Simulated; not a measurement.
**Geometry relaxation of GeSi₃ (part 1 of 2)**

- system: GeSi₃ (4 atoms in the cell)
- method: DFT, r2SCAN, plane waves, PAW, no spin polarisation

The structure was made by swapping elements on the sites of another compound; it need not be a known phase. Figures and captions count atoms from 1; the log counts them from 0 in places.

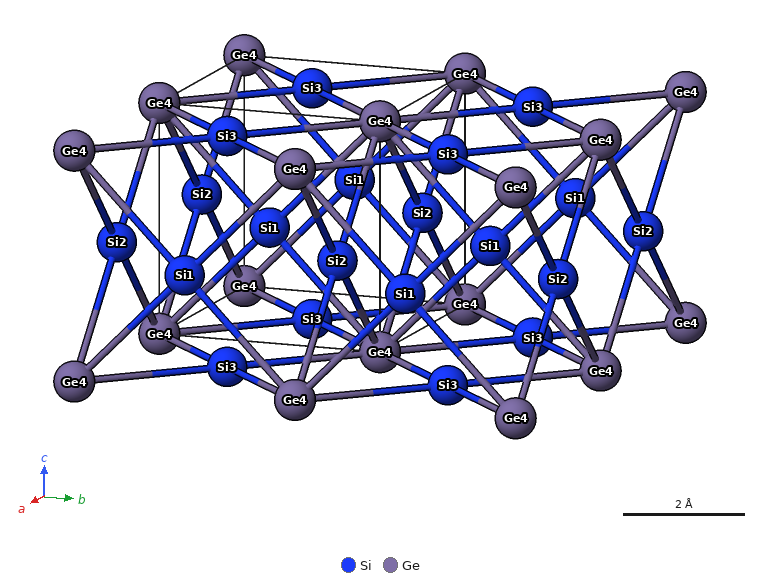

Fig. 1: The structure as given in the input (ball-and-stick view of the cell of the calculation, repeated 2 × 2 × 1, seen slightly off an axis; atoms are numbered from 1 in the order of the input).

## Input file
```yaml
crystal:
  lattice:
    - [3.9364683867, 0.0, 0.0]
    - [0.0, 3.9364683867, 0.0]
    - [0.0, 0.0, 3.9364683867]
  atoms:
    - { symbol: Si, position: [0.0, 0.5, 0.5] }
    - { symbol: Si, position: [0.5, 0.0, 0.5] }
    - { symbol: Si, position: [0.5, 0.5, 0.0] }
    - { symbol: Ge, position: [0.0, 0.0, 0.0] }
basis:
  ecutwfc: "58.8 Ry"
kpoints:
  mp_grid: { grid: [12, 12, 12] }
hamiltonian:
  xc: r2scan
scf:
  occupations: { method: gaussian, width: 0.1 }
  eigensolver: { kind: davidson }
output:
  forces: true
  eigenvalues: true
  stress: true
relax:
  adjacent_minimum: "off"
  f_tol: 0.01
  max_steps: 80
  cell: { stress_tol: 0.05 }
```

Launched with:
```bash
dft run input.yaml --threads 1 --pin off --max-ram 2560MiB --backend cpu --events-out ev --progress --plain --runs-dir out
```

## Output
```
Engine: dft, x86_64-unknown-linux-gnu
Pseudopotentials: kind: paw
Pseudopotential: Si, paw, valence charge 4, recommended cutoff 500 eV (meta_gga), Si.paw
Pseudopotential: Ge, paw, valence charge 14, recommended cutoff 500 eV (meta_gga), Ge.paw
Functional definition: r2SCAN
  parameter k0 = 0.174
  parameter k1 = 0.065
  parameter a1 = 4.9479
  exchange = r2scan_x(k0 = k0, k1 = k1, a1 = a1)
  correlation = r2scan_c
Crystal: 4 atoms, lattice volume = 60.999 Å³
Basis set: ecut = 800.0147556320471 eV, 3119 PW (Γ), exchange–correlation on 160×160×160 points (64 copies of the dense FFT grid, shifted against one another)
Bands: 17, of which v1, the nominal top of the filled ones, is band 13 counted from 1 (12 counted from 0)
Symmetry: 48 space group operations
Space group: Pm-3m (ITA 221), of the structure as read, at distance tolerance 3.9e-5 Å
k-points: 84 of 1728
Non-local potential: Si, projectors of the file, l = 0: 2, l = 1: 2, l = 2: 2
Non-local potential: Ge, projectors of the file, l = 0: 2, l = 1: 2, l = 2: 3, l = 3: 1
PAW form: soft (Blöchl's): semilocal exchange-correlation on the pseudo side does not see the compensation charge
PAW frozen core: Si, regenerated for the run's functional (the file was generated under x = pbe(κ = 0.804, μ = 0.2195149727645171), c = pbe(β = 0.06672455060314922))
PAW frozen core: Ge, regenerated for the run's functional (the file was generated under x = pbe(κ = 0.804, μ = 0.2195149727645171), c = pbe(β = 0.06672455060314922))
PAW one-centre angular grid: Si, 302 points (default); XC on 160 Gauss nodes
PAW one-centre angular grid: Ge, 590 points (default); XC on 160 Gauss nodes
Initial density: superposition of atomic densities (neutral atoms: chi_scale 0, normalization atom), corrected by the library's trained network
Initial wavefunctions: pseudopotential atomic-orbital guess
Functional: x = r2scan, c = r2scan; τ floored in thin density (d = 2e-4 eV/Å³)
SCF iter   1: F=—  HF=-6216.925059 eV  |F-HF|=—  |Δ(HF+E_count)|=         —  Δρ=6.62e-3  dr2=2.86e-2  dr2_τ=8.84e-3  ethr=1.77e-3  ⟨swp⟩=7.4  Hψ=14351  notcnv=0
automatic band count: the SCF goes on with 21 bands, as 17 were too few: the levels above may hold too much charge
preconditioner: auto → Kerker (q_TF=auto, 2.367 Å⁻¹)  [metal: Δε(μ)=0.010 eV  Ē_g=10.444 eV  σ=0.100 eV  W_gap=0.06  n_scr=18 (ndim 8)  ℏωp=19.0 eV  f_vac=0.000  D(μ)=1.91/eV (n_scr^D=18)]
SCF iter   2: F=—  HF=-6216.955019 eV  |F-HF|=—  |Δ(HF+E_count)|=   3.00e-2  Δρ=3.74e-3  dr2=8.99e-3  dr2_τ=2.76e-5  ethr=1.10e-4  ⟨swp⟩=3.6  Hψ=4780  notcnv=0  defer=16
SCF iter   3: F=—  HF=-6216.954161 eV  |F-HF|=—  |Δ(HF+E_count)|=   8.59e-4  Δρ=1.87e-3  dr2=2.12e-3  dr2_τ=1.12e-5  ethr=3.46e-5  ⟨swp⟩=2.2  Hψ=2928  notcnv=0  defer=6
iter 4 solved again at ethr=1.03e-7 eV; its pass at ethr=8.17e-6 eV (dr2=2.67e-5 eV) is discarded
SCF iter   4: F=—  HF=-6216.953802 eV  |F-HF|=—  |Δ(HF+E_count)|=   3.59e-4  Δρ=2.30e-4  dr2=2.86e-5  dr2_τ=3.13e-7  ethr=1.03e-7  ⟨swp⟩=3.9  Hψ=7290  notcnv=0
SCF iter   5: F=—  HF=-6216.953827 eV  |F-HF|=—  |Δ(HF+E_count)|=   2.52e-5  Δρ=8.88e-5  dr2=4.73e-6  dr2_τ=6.59e-8  ethr=1.03e-7  ⟨swp⟩=3.0  Hψ=3920  notcnv=0
SCF iter   6: F=—  HF=-6216.953830 eV  |F-HF|=—  |Δ(HF+E_count)|=   2.66e-6  Δρ=3.83e-5  dr2=8.06e-7  dr2_τ=5.03e-9  ethr=1.82e-8  ⟨swp⟩=3.0  Hψ=3813  notcnv=0  defer=1
SCF iter   7: F=-6216.953831 eV  HF=-6216.953831 eV  |F-HF|=1.89e-8  |Δ(HF+E_count)|=   1.60e-6  Δρ=8.08e-6  dr2=4.72e-8  dr2_τ=3.56e-10  ethr=3.10e-9  ⟨swp⟩=3.4  Hψ=3660  notcnv=0
the search or the solves at the SCF's close seem to have found levels that the self-consistency loop had missed (the run counts 1). By its estimate they hold under 1e-12 electrons; where the run keeps them, the occupations were computed again with them
SCF 1 converged in 7 iterations: F = -6216.953831 eV  dr2 = 4.72e-8
  Residual-converged pass: ⟨swp⟩=3.6  Hψ=4047  notcnv=0  max |occ|·‖R‖ = 6.7e-6 eV (tolerance 6.7e-6 eV)  dr2=4.91e-8  dr2_τ=3.52e-10  dr2_onsite=4.47e-9  max |Δocc| = 1.7e-8
  greatest PAW one-centre occupation: 0.998 electrons in one spin orbital (limit 2), on the Ge atom at site 3 (counted from 0), in its partial waves of l = 2
relax step   1: F+E_penalty+E_count = -6216.95383149 eV  Δ(F+E_penalty+E_count) = +0.000e0 eV  max|allowed force component| = 7.313e-31 eV/Å  Δτ_max = 0.0000 Å  P = +1.126 GPa  Ω = 60.999 Å³  (7 SCF iters, dr2 threshold 1.00e-7 eV, accepted)
Crystal: 4 atoms, lattice volume = 61.773 Å³
Basis set: ecut = 800.0147556320471 eV, 3191 PW (Γ), exchange–correlation on 160×160×160 points (64 copies of the dense FFT grid, shifted against one another)
Bands: 21, of which v1, the nominal top of the filled ones, is band 13 counted from 1 (12 counted from 0)
Initial density: handed on by an earlier stage of this run
Initial wavefunctions: those handed on with the density
iter 1 solved again at ethr=1.61e-6 eV; its pass at ethr=1.00e-1 eV (dr2=4.19e-4 eV) is discarded
SCF iter   1: F=—  HF=-6216.955893 eV  |F-HF|=—  |Δ(HF+E_count)|=         —  Δρ=4.70e-4  dr2=1.23e-4  dr2_τ=2.55e-4  ethr=1.61e-6  ⟨swp⟩=5.9  Hψ=10886  notcnv=0
preconditioner: auto → Kerker (q_TF=auto, 2.362 Å⁻¹)  [metal: Δε(μ)=0.016 eV  Ē_g=10.325 eV  σ=0.100 eV  W_gap=0.09  n_scr=18 (ndim 8)  ℏωp=18.9 eV  f_vac=0.000  D(μ)=2.19/eV (n_scr^D=18)]
SCF iter   2: F=—  HF=-6216.956978 eV  |F-HF|=—  |Δ(HF+E_count)|=   1.09e-3  Δρ=3.40e-4  dr2=7.68e-5  dr2_τ=3.11e-7  ethr=4.74e-7  ⟨swp⟩=3.0  Hψ=3590  notcnv=0
SCF iter   3: F=—  HF=-6216.956979 eV  |F-HF|=—  |Δ(HF+E_count)|=   9.54e-7  Δρ=1.25e-4  dr2=8.54e-6  dr2_τ=7.74e-8  ethr=2.95e-7  ⟨swp⟩=2.5  Hψ=2945  notcnv=0
SCF iter   4: F=—  HF=-6216.956978 eV  |F-HF|=—  |Δ(HF+E_count)|=   8.78e-7  Δρ=4.17e-5  dr2=1.34e-6  dr2_τ=3.65e-8  ethr=3.29e-8  ⟨swp⟩=3.0  Hψ=3843  notcnv=0
SCF iter   5: F=—  HF=-6216.956978 eV  |F-HF|=—  |Δ(HF+E_count)|=   2.57e-7  Δρ=2.53e-5  dr2=8.32e-7  dr2_τ=2.32e-9  ethr=5.15e-9  ⟨swp⟩=3.0  Hψ=3331  notcnv=0
SCF iter   6: F=-6216.956978 eV  HF=-6216.956978 eV  |F-HF|=9.78e-9  |Δ(HF+E_count)|=   4.42e-8  Δρ=1.11e-5  dr2=1.18e-7  dr2_τ=6.83e-10  ethr=3.20e-9  ⟨swp⟩=2.7  Hψ=2985  notcnv=0
SCF 2 converged in 6 iterations: F = -6216.956978 eV  dr2 = 1.18e-7
  Residual-converged pass: ⟨swp⟩=3.1  Hψ=3569  notcnv=0  max |occ|·‖R‖ = 1.3e-5 eV (tolerance 1.3e-5 eV)  dr2=1.11e-7  dr2_τ=6.76e-10  dr2_onsite=2.02e-8  max |Δocc| = 5.2e-9
relax step   2: F+E_penalty+E_count = -6216.95697778 eV  Δ(F+E_penalty+E_count) = -3.146e-3 eV  max|allowed force component| = 1.233e-30 eV/Å  Δτ_max = 0.0000 Å  P = +0.212 GPa  Ω = 61.773 Å³  energy of the carried Pulay correction = -5.534e-5 eV  (6 SCF iters, dr2 threshold 4.00e-7 eV, accepted)
Crystal: 4 atoms, lattice volume = 61.956 Å³
iter 1 solved again at ethr=3.93e-7 eV; its pass at ethr=1.00e-1 eV (dr2=1.02e-4 eV) is discarded
SCF iter   1: F=—  HF=-6216.957035 eV  |F-HF|=—  |Δ(HF+E_count)|=         —  Δρ=1.07e-4  dr2=6.43e-6  dr2_τ=1.37e-5  ethr=3.93e-7  ⟨swp⟩=5.8  Hψ=9489  notcnv=0
preconditioner: auto → Kerker (q_TF=auto, 2.361 Å⁻¹)  [metal: Δε(μ)=0.008 eV  Ē_g=10.301 eV  σ=0.100 eV  W_gap=0.05  n_scr=18 (ndim 8)  ℏωp=18.9 eV  f_vac=0.000  D(μ)=2.20/eV (n_scr^D=18)]
SCF iter   2: F=—  HF=-6216.957089 eV  |F-HF|=—  |Δ(HF+E_count)|=   5.40e-5  Δρ=7.51e-5  dr2=3.64e-6  dr2_τ=1.67e-8  ethr=2.47e-8  ⟨swp⟩=3.0  Hψ=3590  notcnv=0
SCF iter   3: F=—  HF=-6216.957089 eV  |F-HF|=—  |Δ(HF+E_count)|=   4.24e-8  Δρ=2.96e-5  dr2=4.94e-7  dr2_τ=3.79e-9  ethr=1.40e-8  ⟨swp⟩=2.7  Hψ=2966  notcnv=0
SCF iter   4: F=-6216.957089 eV  HF=-6216.957089 eV  |F-HF|=3.38e-8  |Δ(HF+E_count)|=   5.45e-8  Δρ=9.83e-6  dr2=7.23e-8  dr2_τ=1.87e-9  ethr=1.90e-9  ⟨swp⟩=3.0  Hψ=3586  notcnv=0
SCF 3 converged in 4 iterations: F = -6216.957089 eV  dr2 = 7.23e-8
  Residual-converged pass: ⟨swp⟩=3.4  Hψ=3738  notcnv=0  max |occ|·‖R‖ = 6.9e-6 eV (tolerance 7.1e-6 eV)  dr2=7.55e-8  dr2_τ=1.94e-9  dr2_onsite=3.91e-8  max |Δocc| = 4.3e-9
relax step   3: F+E_penalty+E_count = -6216.95708927 eV  Δ(F+E_penalty+E_count) = -1.115e-4 eV  max|allowed force component| = 5.423e-31 eV/Å  Δτ_max = 0.0000 Å  P = +0.007 GPa  Ω = 61.956 Å³  energy of the carried Pulay correction = -6.821e-5 eV  (4 SCF iters, dr2 threshold 1.12e-7 eV, accepted)
Initial wavefunctions: pseudopotential atomic-orbital guess (no wavefunctions were taken with the density)
iter 1 solved again at ethr=7.32e-7 eV; its pass at ethr=1.00e-1 eV (dr2=1.90e-4 eV) is discarded
SCF iter   1: F=—  HF=-6216.957150 eV  |F-HF|=—  |Δ(HF+E_count)|=         —  Δρ=3.70e-5  dr2=1.19e-7  dr2_τ=1.99e-8  ethr=7.32e-7  ⟨swp⟩=11.5  Hψ=15314  notcnv=2
preconditioner: auto → Kerker (q_TF=auto, 2.361 Å⁻¹)  [metal: Δε(μ)=0.008 eV  Ē_g=10.302 eV  σ=0.100 eV  W_gap=0.05  n_scr=18 (ndim 8)  ℏωp=18.9 eV  f_vac=0.000  D(μ)=2.20/eV (n_scr^D=18)]
SCF iter   2: F=—  HF=-6216.957157 eV  |F-HF|=—  |Δ(HF+E_count)|=   7.13e-6  Δρ=1.93e-5  dr2=4.37e-8  dr2_τ=1.63e-8  ethr=4.59e-10  ⟨swp⟩=4.2  Hψ=4362  notcnv=0
iter 3 solved again at ethr=6.56e-12 eV; its pass at ethr=1.68e-10 eV (dr2=1.71e-9 eV) is discarded
SCF iter   3: F=—  HF=-6216.957159 eV  |F-HF|=—  |Δ(HF+E_count)|=   2.42e-6  Δρ=1.83e-6  dr2=1.69e-9  dr2_τ=9.18e-11  ethr=6.56e-12  ⟨swp⟩=2.6  Hψ=6517  notcnv=0
SCF iter   4: F=—  HF=-6216.957159 eV  |F-HF|=—  |Δ(HF+E_count)|=   1.15e-8  Δρ=7.47e-7  dr2=2.50e-10  dr2_τ=6.82e-12  ethr=6.48e-12  ⟨swp⟩=3.0  Hψ=3577  notcnv=0
SCF iter   5: F=—  HF=-6216.957159 eV  |F-HF|=—  |Δ(HF+E_count)|=  5.90e-10  Δρ=2.89e-7  dr2=5.96e-11  dr2_τ=1.67e-12  ethr=1.00e-12  ⟨swp⟩=3.1  Hψ=3931  notcnv=0
SCF iter   6: F=-6216.957159 eV  HF=-6216.957159 eV  |F-HF|=1.26e-10  |Δ(HF+E_count)|=  3.82e-11  Δρ=1.82e-7  dr2=1.41e-11  dr2_τ=1.02e-12  ethr=1.00e-12  ⟨swp⟩=2.2  Hψ=2901  notcnv=0
SCF 4 converged in 6 iterations: F = -6216.957159 eV  dr2 = 1.41e-11
  Residual-converged pass: ⟨swp⟩=3.2  Hψ=3986  notcnv=0  max |occ|·‖R‖ = 1.3e-7 eV (tolerance 1.3e-7 eV)  dr2=1.36e-11  dr2_τ=1.03e-12  dr2_onsite=2.90e-12  max |Δocc| = 9.4e-13
relax step   4: F+E_penalty+E_count = -6216.95715923 eV  Δ(F+E_penalty+E_count) = -6.996e-5 eV  max|allowed force component| = 5.506e-31 eV/Å  Δτ_max = 0.0000 Å  P = +0.007 GPa  Ω = 61.956 Å³  stress off target by 7.48e-3 GPa  SCF on the basis re-selected at this cell (its energy is not comparable with the rows above)  (6 SCF iters)
```

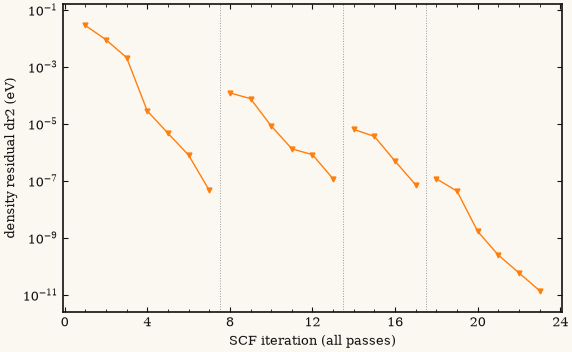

Fig. 2: Convergence of the self-consistent field: density residual dr2 against the SCF iteration. The dotted lines part the SCF passes of the relaxation: geometry steps, rejected trials and re-solves on a re-selected basis. The passes take 7, 6, 4 and 6 iterations.

Run time: the run behind this (4 atoms in its input) needed 56 s of wall time on one thread of Intel Xeon 6975P-C (Granite Rapids), with a peak memory of 0.81 GiB. The host was shared with other jobs. The program was a development build.
